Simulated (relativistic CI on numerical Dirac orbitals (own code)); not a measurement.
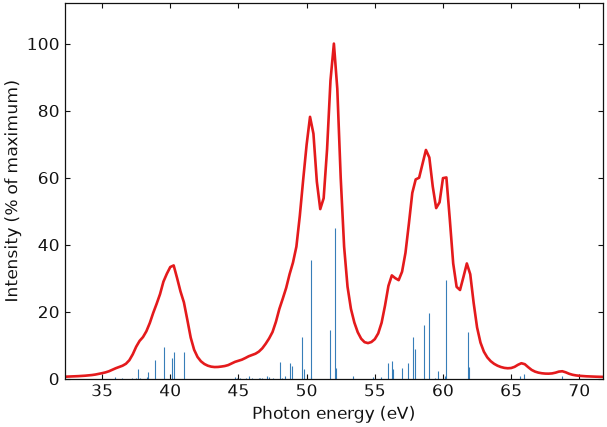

O₂,₃ X-ray absorption of W⁵⁺ (tungsten, Z = 74), [Xe] 4f¹⁴ 5d, in a field of Oh symmetry with 10Dq = 71,250 cm⁻¹. Sticks are the strongest transitions, on a scale of their own. Multiplet model: relativistic Dirac–Coulomb–Breit theory, one configuration a step, Slater integrals scaled by 0.8, 300 K, Voigt broadening (Lorentzian 1 eV, Gaussian 0.3 eV full widths), computed with a radial Dirac CI code.

Q: What does the spectrum show?

A: The main maxima lie at 40.2 eV (34), 50.3 eV (78), 52.0 eV (100), 56.3 eV (31), 58.8 eV (68), 60.1 eV (60) and 61.8 eV (34), heights in % of the largest; the centroid is at 52.7 eV. The ground state has S = 0.50.

Limits of the model: free-ion energies, so absolute edge positions are off by a few eV from solids; core and valence shell share one n, so the strongest features autoionise and are far broader and can lie several eV off in experiment.
